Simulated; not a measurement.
Consider CH6BNS.

```xyz
10

B    -0.5846    0.2949   -0.2185
N     0.7746   -0.0464   -1.0722
S    -1.7902    1.0265   -1.1578
H     0.5646    0.2779   -2.0159
C    -0.4209   -0.1510    1.2799
H     1.5964    0.4403   -0.7189
H     0.9892   -1.0417   -1.0932
H    -0.2292   -1.2278    1.3729
H    -1.3205    0.0742    1.8511
H     0.4206    0.3531    1.7726
```

The product side of a reaction path; geometry: PBE0-D4/def2-TZVP.

Computed with RKS PBE0-D4/def2-TZVPP.

Question: Predict the electron density and electron localisation function between the atoms.

Answer: C–B (1.57 Å): the density is about 1.4 e/Å³ at the midpoint; the ELF peaks at about 0.95 between the atoms; a shared electron pair.
B–N (1.64 Å): ρ at the midpoint is about 1.2 e/Å³; the ELF peaks at about 0.95 between the atoms (a polar covalent bond).
B–S (1.69 Å): ρ is about 1.4 e/Å³ halfway; the ELF peaks at about 0.90 between the atoms (a covalent bond).
N–H (1.02 Å): the density is about 3 e/Å³ at the midpoint; the ELF climbs to about 1 towards the hydrogen, as it does in any bond to H (a covalent bond by its length).

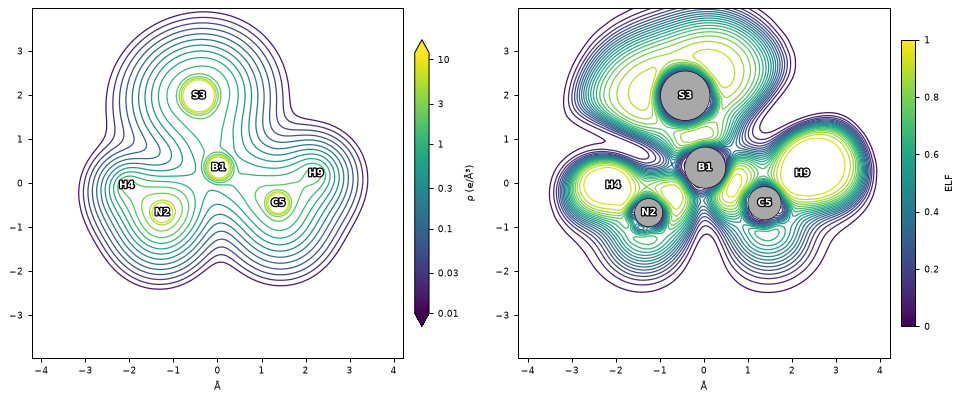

Computed electron density and electron localisation function on the plane of atoms N2, B1 and C5, in this order. Grey discs cover the atomic cores in the ELF map. 

Time and hardware: the PBE0-D4/def2-TZVPP run behind this (10 atoms in its input) took 3.7 s (wall time) on 4 threads of Intel Xeon at 2.5 GHz. Command: `dft run in.yaml --threads 4 --pin off --events-out ev --progress --plain --max-ram 9574MiB`. The host was shared, so the time is rough. The program was a development build.
